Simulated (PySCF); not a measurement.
## Electronic structure of C3H6N2Si in real space

```xyz
12

Si    1.8552   -0.3587   -0.1863
N     0.1156   -0.2339   -0.0650
C    -0.4276    0.8308    0.5509
C    -1.7689    0.7852    0.4408
N    -2.0709   -0.3733   -0.2204
C    -0.9573   -0.9303   -0.4896
H     1.9433   -1.7236   -0.5262
H     2.5020   -0.1528    1.1609
H     2.4085    0.6616   -1.1695
H     0.1879    1.5802    0.9124
H    -2.5502    1.4405    0.8055
H    -0.7566   -1.9117   -0.9249
```

Geometry: GFN2-xTB, MD frame at 250 fs, 400 K.

All numbers below come from PBE0/pcSseg-1, SCF density, gas phase, non-relativistic in PySCF 2.14.0.

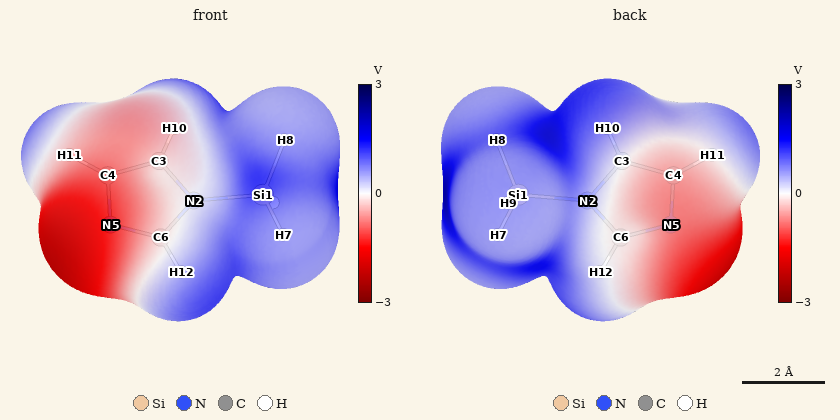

Figure 1. The molecular electrostatic potential painted on the density surface at 0.002 e/bohr³, seen from the front and from behind; red is negative and blue positive.

Describe the electrostatic potential map.

Answer. The most negative region (about −2.2 V, or −51 kcal/mol for a unit charge) lies over N5, the most positive (about +2.0 V, or +46 kcal/mol for a unit charge) over Si1. N5 is a likely acceptor of a hydrogen bond.

How polar is the molecule by this calculation?

Answer. Its dipole moment is 3.65 D.

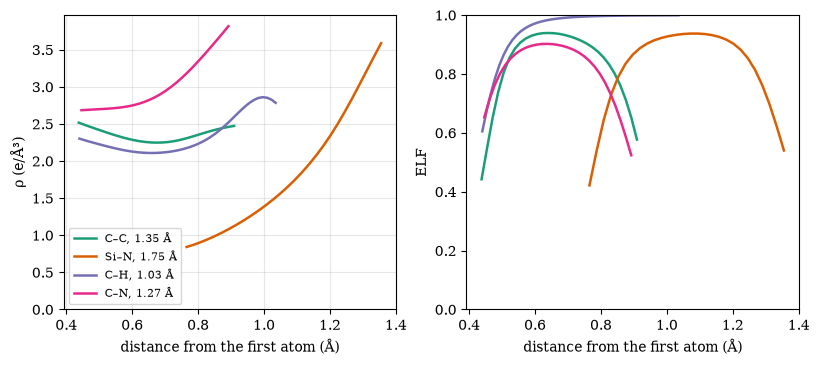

Figure 2. Total electron density and ELF along straight lines between neighbouring atoms. The curves leave out the atomic cores.

What kind of bonding do the profiles show?

Answer. C–C (1.35 Å): the density is about 2.2 e/Å³ at the midpoint; the ELF peaks at about 0.95 between the atoms (a covalent bond).
Si–N (1.75 Å): ρ is about 1 e/Å³ halfway; the ELF peaks at about 0.95 between the atoms, as expected for a polar covalent bond.
C–H (1.03 Å): the density is about 2.2 e/Å³ at the midpoint; the ELF climbs to about 1 towards the hydrogen, as it does in any bond to H; a covalent bond by its length.
C–N (1.27 Å): ρ at the midpoint is about 2.8 e/Å³; the ELF peaks at about 0.90 between the atoms; localised, covalent bonding.

Timing: the PBE0/pcSseg-1 NMR shielding run behind this (12 atoms in its input) needed 51 s on one thread (processor not recorded).
